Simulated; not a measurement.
# The band structure of 1T-CaCl₂ bilayer

1T-CaCl₂ bilayer; a = 4.094 Å in the plane. The plot shows bands taken from an r²SCAN calculation by the program (a plane-wave cutoff of 500 eV and 12 × 12 × 1 k-points). Zero is the top of the valence band.

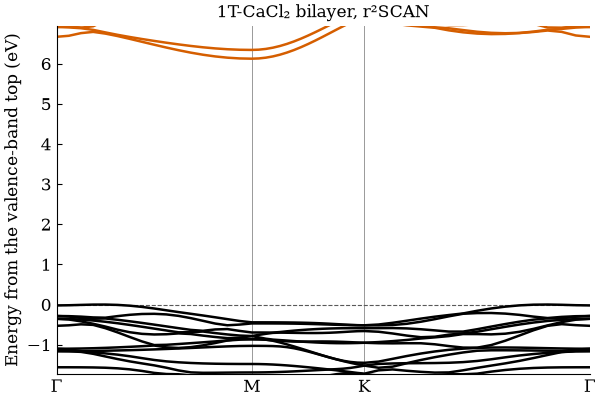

## Exercises

1. Where on the path does the valence band peak?
2. Where is the bottom of the conduction band?
3. Is the gap on this path direct, and how large is it?

## Answers

1. Between Γ and K (about 19 % of the way from Γ). Another maximum, between Γ and M (about 25 % of the way from Γ), lies only 1 meV lower.
2. At M.
3. Indirect, 6.12 eV; the smallest vertical gap is 6.49 eV.

Run time: 22 s on 4 threads of Intel Xeon Platinum 8488C (Sapphire Rapids), shared host (SCF, bands and DOS, r2SCAN-D4, CaCl2, 6 atoms, k-mesh 12×12×1, cutoff 500 eV).
